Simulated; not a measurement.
CH5BF2O: molecular dynamics (part 3 of 3)

The same run, continued: CH5BF2O; RKS B3LYP-D4/def2-SVPD.

Geometry of the input (Å):
```
B  -0.3606  -0.0784  -0.7180
O  0.7683  0.9398  -0.9992
F  -0.2513  -1.1781  -1.4818
F  -1.5661  0.5480  -0.7141
H  0.6820  0.4830  0.1427
C  0.1042  -0.5018  0.9537
H  0.3957  1.8245  -1.0910
H  0.1618  0.2148  1.7807
H  0.9110  -1.2299  1.0284
H  -0.8450  -1.0217  1.0986
```

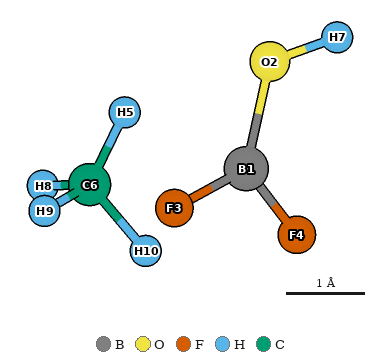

*The geometry at step 64 of the log (ball-and-stick view, seen at a tilt; atoms are numbered from 1 in the order of the input).*

## Trajectory as extended XYZ, continued
```
10
Properties=species:S:1:pos:R:3:forces:R:3 step=47 time_fs=23.5 energy=-9273.51877 temperature=1636.9
B    -0.3290    0.0527   -0.9789   -0.3674  -1.2348  -2.1682
O     0.6654    0.9154   -1.3129    1.0124  -2.6526   1.3637
F    -0.2485   -1.3162   -1.3442   -0.1129   2.5854   1.1200
F    -1.5344    0.5650   -0.7016   -0.1719  -0.4547  -0.0832
H     0.5617    0.2320    0.6750    1.9596   2.9049  -2.3444
C     0.1257   -0.3858    1.3274   -1.7041  -3.7336   3.0592
H     0.4928    1.6215   -1.8740   -0.6857   2.1299  -1.3626
H     0.3925   -0.0964    2.3485   -0.1110   0.2816   0.0174
H     0.5335   -1.3913    1.1601    0.0729  -0.0232   0.0748
H    -0.9605   -0.4729    1.2037    0.1081   0.1970   0.3233
10
Properties=species:S:1:pos:R:3:forces:R:3 step=49 time_fs=24.5 energy=-9273.75832 temperature=1812.7
B    -0.3339    0.0482   -0.9991   -0.1337  -0.7295  -2.0094
O     0.6662    0.9199   -1.3357    0.6680  -2.7303   1.2712
F    -0.2524   -1.3148   -1.3360   -0.0718   2.4106   0.9851
F    -1.5348    0.5615   -0.7032   -0.1110  -0.4716  -0.1120
H     0.6169    0.2700    0.6765    0.4570   0.7684  -0.1813
C     0.1250   -0.3877    1.3619   -0.2614  -1.9003   0.7799
H     0.5099    1.6330   -1.9000   -0.6467   1.8713  -1.1749
H     0.3881   -0.1304    2.3942   -0.1279   0.2195  -0.0616
H     0.4709   -1.4115    1.1589    0.3696   0.0642   0.1563
H    -0.9520   -0.4825    1.2093   -0.1421   0.4977   0.3466
10
Properties=species:S:1:pos:R:3:forces:R:3 step=51 time_fs=25.5 energy=-9273.78562 temperature=1834.2
B    -0.3392    0.0437   -1.0207    0.0549  -0.2205  -1.8079
O     0.6675    0.9230   -1.3575    0.1968  -1.7125   0.3370
F    -0.2568   -1.3121   -1.3269   -0.0283   2.1684   0.8276
F    -1.5353    0.5579   -0.7051   -0.0607  -0.4786  -0.1461
H     0.6779    0.3163    0.6762   -0.7842  -0.8522   1.3558
C     0.1238   -0.3911    1.3968    0.9694  -0.6232  -0.7973
H     0.5202    1.6605   -1.9357   -0.4241   0.5712  -0.1737
H     0.3824   -0.1623    2.4404   -0.1474   0.1441  -0.1984
H     0.4116   -1.4314    1.1584    0.6244   0.2370   0.2524
H    -0.9443   -0.4857    1.2188   -0.4007   0.7663   0.3504
10
Properties=species:S:1:pos:R:3:forces:R:3 step=53 time_fs=26.5 energy=-9273.63798 temperature=1642.4
B    -0.3447    0.0390   -1.0437    0.2060   0.3345  -1.5937
O     0.6690    0.9255   -1.3791   -0.2210  -0.6776  -0.5745
F    -0.2607   -1.3082   -1.3176    0.0188   1.8576   0.6586
F    -1.5358    0.5544   -0.7072    0.0002  -0.4859  -0.1892
H     0.7308    0.3543    0.6884   -1.4939  -1.7071   2.0526
C     0.1227   -0.3949    1.4308    1.5953  -0.1110  -1.5732
H     0.5263    1.6933   -1.9711   -0.2362  -0.7305   0.8126
H     0.3751   -0.1927    2.4843   -0.1579   0.0799  -0.3173
H     0.3572   -1.4491    1.1592    0.8362   0.4461   0.3614
H    -0.9400   -0.4829    1.2309   -0.5474   0.9940   0.3627
10
Properties=species:S:1:pos:R:3:forces:R:3 step=55 time_fs=27.5 energy=-9273.50079 temperature=1530.6
B    -0.3510    0.0347   -1.0678    0.3825   0.8983  -1.3831
O     0.6708    0.9280   -1.4004   -0.5680  -0.1345  -1.0737
F    -0.2642   -1.3033   -1.3083    0.0698   1.5002   0.4882
F    -1.5364    0.5503   -0.7098    0.0417  -0.4721  -0.2351
H     0.7683    0.3767    0.7200   -1.8225  -2.0826   2.2334
C     0.1228   -0.3993    1.4626    1.6569   0.0532  -1.8736
H     0.5289    1.7201   -1.9993   -0.1361  -1.5319   1.3976
H     0.3648   -0.2221    2.5247   -0.1511   0.0332  -0.3886
H     0.3091   -1.4626    1.1646    1.0115   0.5767   0.4372
H    -0.9409   -0.4726    1.2458   -0.4849   1.1595   0.3978
10
Properties=species:S:1:pos:R:3:forces:R:3 step=56 time_fs=28.0 energy=-9273.48316 temperature=1496.9
B    -0.3543    0.0329   -1.0804    0.4705   1.1678  -1.2715
O     0.6716    0.9295   -1.4111   -0.7083  -0.1084  -1.1325
F    -0.2660   -1.3006   -1.3036    0.0995   1.3131   0.4030
F    -1.5366    0.5481   -0.7113    0.0573  -0.4562  -0.2609
H     0.7807    0.3807    0.7432   -1.8894  -2.1526   2.2127
C     0.1232   -0.4017    1.4776    1.5278   0.0834  -1.9335
H     0.5293    1.7282   -2.0087   -0.1207  -1.6771   1.4954
H     0.3580   -0.2374    2.5435   -0.1381   0.0221  -0.3946
H     0.2887   -1.4670    1.1689    1.0759   0.5974   0.4563
H    -0.9433   -0.4643    1.2537   -0.3746   1.2104   0.4256
10
Properties=species:S:1:pos:R:3:forces:R:3 step=58 time_fs=29.0 energy=-9273.58273 temperature=1558.9
B    -0.3607    0.0302   -1.1062    0.6275   1.6726  -1.0322
O     0.6730    0.9325   -1.4334   -0.9136  -0.5742  -0.8653
F    -0.2693   -1.2950   -1.2940    0.1663   0.9386   0.2368
F    -1.5371    0.5434   -0.7144    0.0984  -0.4128  -0.3240
H     0.7921    0.3736    0.8036   -1.8437  -2.0842   1.9954
C     0.1248   -0.4062    1.5061    1.0322   0.0738  -1.8885
H     0.5307    1.7321   -2.0158   -0.1675  -1.4271   1.2941
H     0.3407   -0.2687    2.5789   -0.0998   0.0137  -0.3732
H     0.2559   -1.4710    1.1798    1.1435   0.5666   0.4627
H    -0.9505   -0.4397    1.2699   -0.0433   1.2330   0.4942
10
Properties=species:S:1:pos:R:3:forces:R:3 step=60 time_fs=30.0 energy=-9273.80374 temperature=1740.0
B    -0.3668    0.0290   -1.1330    0.7489   2.0828  -0.7558
O     0.6739    0.9347   -1.4559   -0.9918  -1.6642  -0.1650
F    -0.2718   -1.2891   -1.2838    0.2357   0.5826   0.0783
F    -1.5378    0.5385   -0.7176    0.1462  -0.3537  -0.4011
H     0.7879    0.3479    0.8819   -1.5049  -1.6751   1.5027
C     0.1266   -0.4106    1.5334    0.3048  -0.0742  -1.5638
H     0.5337    1.7219   -2.0111   -0.3165  -0.4910   0.6260
H     0.3211   -0.3004    2.6113   -0.0498   0.0099  -0.2922
H     0.2344   -1.4689    1.1928    1.1196   0.4416   0.4275
H    -0.9581   -0.4032    1.2903    0.3080   1.1414   0.5434
10
Properties=species:S:1:pos:R:3:forces:R:3 step=62 time_fs=31.0 energy=-9274.00329 temperature=1897.1
B    -0.3722    0.0295   -1.1605    0.8160   2.3857  -0.4401
O     0.6741    0.9357   -1.4788   -0.9554  -3.1388   0.7499
F    -0.2736   -1.2827   -1.2734    0.3082   0.2546  -0.0704
F    -1.5387    0.5331   -0.7208    0.2007  -0.2795  -0.4926
H     0.7712    0.3053    0.9750   -0.6341  -0.6660   0.5631
C     0.1288   -0.4147    1.5597   -0.8159  -0.6429  -0.7397
H     0.5345    1.7092   -1.9992   -0.5353   0.8989  -0.2950
H     0.3005   -0.3321    2.6415   -0.0051  -0.0005  -0.1859
H     0.2265   -1.4621    1.2073    1.0054   0.2417   0.3546
H    -0.9625   -0.3569    1.3140    0.6155   0.9468   0.5561
10
Properties=species:S:1:pos:R:3:forces:R:3 step=64 time_fs=32.0 energy=-9274.02752 temperature=1893.4
B    -0.3767    0.0314   -1.1882    0.8095   2.5714  -0.0911
O     0.6739    0.9351   -1.5014   -0.9115  -4.1657   1.2907
F    -0.2751   -1.2762   -1.2635    0.3816  -0.0305  -0.2069
F    -1.5397    0.5273   -0.7241    0.2641  -0.1971  -0.5945
H     0.7481    0.2552    1.0731    1.0246   1.1592  -0.9001
C     0.1305   -0.4191    1.5858   -2.5154  -1.9549   0.6068
H     0.5304    1.7064   -1.9905   -0.6954   1.9133  -0.8817
H     0.2801   -0.3641    2.6675    0.0459  -0.0156   0.0217
H     0.2281   -1.4542    1.2232    0.8272   0.0288   0.2530
H    -0.9603   -0.3035    1.3437    0.7694   0.6911   0.5023
10
Properties=species:S:1:pos:R:3:forces:R:3 step=65 time_fs=32.5 energy=-9273.97794 temperature=1858.7
B    -0.3786    0.0330   -1.2024    0.7808   2.6064   0.1019
O     0.6735    0.9342   -1.5122   -0.9379  -4.1658   1.2198
F    -0.2758   -1.2729   -1.2586    0.4167  -0.1492  -0.2734
F    -1.5401    0.5243   -0.7258    0.2890  -0.1511  -0.6481
H     0.7392    0.2336    1.1195    2.0245   2.2153  -1.6631
C     0.1308   -0.4221    1.5989   -3.4645  -2.7207   1.3591
H     0.5260    1.7121   -1.9894   -0.6924   1.9385  -0.8531
H     0.2702   -0.3802    2.6801    0.0689  -0.0276   0.1252
H     0.2319   -1.4501    1.2319    0.7246  -0.0957   0.1823
H    -0.9567   -0.2748    1.3608    0.7904   0.5499   0.4495
10
Properties=species:S:1:pos:R:3:forces:R:3 step=67 time_fs=33.5 energy=-9273.91735 temperature=1827.7
B    -0.3818    0.0382   -1.2313    0.6590   2.5100   0.5290
O     0.6725    0.9305   -1.5332   -1.0955  -3.1884   0.5309
F    -0.2768   -1.2665   -1.2487    0.4774  -0.2965  -0.4034
F    -1.5412    0.5186   -0.7293    0.3444  -0.0515  -0.7679
H     0.7378    0.2084    1.1988    3.4055   3.5733  -2.4782
C     0.1292   -0.4299    1.6255   -4.5958  -3.4690   2.2305
H     0.5131    1.7361   -1.9917   -0.5127   1.0842  -0.2839
H     0.2490   -0.4122    2.7045    0.1194  -0.0504   0.3544
H     0.2451   -1.4425    1.2512    0.4995  -0.3701  -0.0012
H    -0.9442   -0.2135    1.3980    0.6989   0.2585   0.2897
10
Properties=species:S:1:pos:R:3:forces:R:3 step=69 time_fs=34.5 energy=-9274.08482 temperature=1948.9
B    -0.3850    0.0456   -1.2601    0.5228   2.1947   0.9756
O     0.6713    0.9247   -1.5536   -1.3122  -1.5990  -0.3817
F    -0.2776   -1.2600   -1.2394    0.5252  -0.3386  -0.5328
F    -1.5419    0.5125   -0.7333    0.3599   0.0795  -0.8777
H     0.7691    0.2158    1.2555    2.6765   2.6656  -1.7354
C     0.1239   -0.4402    1.6542   -3.4362  -2.1205   1.6058
H     0.4950    1.7695   -1.9957   -0.2057  -0.2952   0.4764
H     0.2279   -0.4443    2.7300    0.1787  -0.0692   0.5764
H     0.2613   -1.4405    1.2716    0.2551  -0.5134  -0.1753
H    -0.9248   -0.1489    1.4403    0.4359  -0.0039   0.0687
10
Properties=species:S:1:pos:R:3:forces:R:3 step=71 time_fs=35.5 energy=-9274.23925 temperature=2074.1
B    -0.3877    0.0551   -1.2882    0.3631   1.6747   1.4186
O     0.6694    0.9178   -1.5746   -1.4472  -0.2247  -1.0420
F    -0.2783   -1.2538   -1.2308    0.5639  -0.2665  -0.6643
F    -1.5424    0.5062   -0.7386    0.3502   0.2357  -0.9729
H     0.8256    0.2471    1.2964    0.7273   0.5924  -0.4381
C     0.1155   -0.4524    1.6836   -0.9584   0.0507   0.5853
H     0.4756    1.8007   -1.9948    0.0774  -1.3902   0.9701
H     0.2090   -0.4783    2.7609    0.2200  -0.0665   0.5812
H     0.2791   -1.4464    1.2906   -0.0058  -0.3967  -0.2760
H    -0.9021   -0.0868    1.4835    0.1096  -0.2089  -0.1618
10
Properties=species:S:1:pos:R:3:forces:R:3 step=73 time_fs=36.5 energy=-9274.17733 temperature=1992.9
B    -0.3907    0.0657   -1.3150    0.2090   1.0252   1.8459
O     0.6667    0.9100   -1.5965   -1.4543   0.5787  -1.3306
F    -0.2788   -1.2477   -1.2230    0.5941  -0.1369  -0.8000
F    -1.5427    0.4999   -0.7447    0.3144   0.4131  -1.0515
H     0.8909    0.2827    1.3324   -0.8717  -1.0079   0.4324
C     0.1065   -0.4638    1.7130    1.1471   1.4752   0.1223
H     0.4576    1.8192   -1.9839    0.2600  -1.8604   1.0887
H     0.1936   -0.5128    2.7973    0.2341  -0.0384   0.3449
H     0.2951   -1.4563    1.3068   -0.2637  -0.0944  -0.2948
H    -0.8778   -0.0287    1.5249   -0.1690  -0.3542  -0.3572
10
Properties=species:S:1:pos:R:3:forces:R:3 step=75 time_fs=37.5 energy=-9274.01152 temperature=1870.8
B    -0.3943    0.0773   -1.3398    0.0829   0.2467   2.2425
O     0.6627    0.9026   -1.6194   -1.3138   0.6952  -1.2867
F    -0.2786   -1.2420   -1.2156    0.6122   0.0565  -0.9393
F    -1.5428    0.4936   -0.7514    0.2446   0.6079  -1.1058
H     0.9486    0.3075    1.3731   -1.7589  -1.8377   0.8194
C     0.0980   -0.4741    1.7422    2.4472   1.9901   0.1881
H     0.4412    1.8190   -1.9616    0.3107  -1.5944   0.8786
H     0.1808   -0.5473    2.8385    0.2128   0.0066  -0.0750
H     0.3085   -1.4682    1.3190   -0.5102   0.3133  -0.2329
H    -0.8541    0.0244    1.5630   -0.3276  -0.4843  -0.4888
10
Properties=species:S:1:pos:R:3:forces:R:3 step=76 time_fs=38.0 energy=-9273.92619 temperature=1797.6
B    -0.3963    0.0832   -1.3513    0.0282  -0.1566   2.4247
O     0.6603    0.8992   -1.6312   -1.1960   0.5434  -1.1880
F    -0.2785   -1.2394   -1.2121    0.6183   0.1596  -1.0089
F    -1.5428    0.4908   -0.7550    0.2021   0.7060  -1.1248
H     0.9725    0.3133    1.3957   -2.0079  -2.0512   0.9034
C     0.0944   -0.4789    1.7568    2.8442   2.0544   0.2897
H     0.4337    1.8140   -1.9469    0.2900  -1.2439   0.7026
H     0.1746   -0.5645    2.8593    0.1951   0.0309  -0.2886
H     0.3132   -1.4739    1.3234   -0.6205   0.5135  -0.1825
H    -0.8427    0.0490    1.5802   -0.3534  -0.5560  -0.5275
10
Properties=species:S:1:pos:R:3:forces:R:3 step=78 time_fs=39.0 energy=-9273.79340 temperature=1720.7
B    -0.4005    0.0944   -1.3729   -0.0884  -0.9481   2.7612
O     0.6547    0.8927   -1.6555   -0.8558  -0.1422  -0.9104
F    -0.2783   -1.2341   -1.2050    0.6292   0.3469  -1.1459
F    -1.5428    0.4857   -0.7620    0.1192   0.8983  -1.1554
H     1.0075    0.3099    1.4474   -2.2470  -2.2150   0.9463
C     0.0892   -0.4875    1.7865    3.2356   2.0667   0.4928
H     0.4216    1.7977   -1.9133    0.1483  -0.1528   0.2846
H     0.1625   -0.6012    2.8981    0.1488   0.0897  -0.6219
H     0.3189   -1.4801    1.3306   -0.7895   0.7825  -0.1058
H    -0.8217    0.0929    1.6104   -0.3003  -0.7259  -0.5456
10
Properties=species:S:1:pos:R:3:forces:R:3 step=80 time_fs=40.0 energy=-9273.74039 temperature=1679.8
B    -0.4049    0.1049   -1.3917   -0.1927  -1.6819   3.0207
O     0.6489    0.8860   -1.6807   -0.4691  -0.9740  -0.6841
F    -0.2780   -1.2285   -1.1987    0.6381   0.4874  -1.2660
F    -1.5437    0.4809   -0.7699    0.0299   1.0871  -1.1619
H     1.0233    0.2867    1.5081   -2.2208  -2.1342   0.8776
C     0.0872   -0.4946    1.8165    3.2111   2.0496   0.6218
H     0.4119    1.7813   -1.8766   -0.0459   1.0780  -0.0504
H     0.1511   -0.6405    2.9306    0.0881   0.1527  -0.7792
H     0.3182   -1.4789    1.3372   -0.8764   0.8537  -0.0866
H    -0.8033    0.1286    1.6349   -0.1622  -0.9184  -0.4920
```

## Results in brief

- outcome: finished
- mean temperature over the second half: 1744 K
- trajectory: 80 steps, 40 fs
- ensemble: nvt_langevin
- temperature in the input: 700 K
- time step: 0.5 fs
- potential energy (last step): −9273.7407 eV
- mean-field energy (last step): −9273.5470 eV
- dispersion energy (last step): −0.1936 eV
- SCF solution under orbital rotations (last step): stable
- largest force (length of the vector) (last step): 3.860 eV/Å
- dipole moment (last step): 2.58 D
- hardware: 4 threads of Arm Neoverse V1, 23 GiB of memory available, shared host
- wall time: 2.8 min (CPU time 11 min)
- peak memory: 0.46 GiB

## Remarks

So short a trajectory is not equilibrated. The logged temperature at the start can lie below the typed one, since it is counted over all degrees of freedom. The mean temperature stays far from the 700 K of the thermostat over the second half: the run isn't equilibrated.
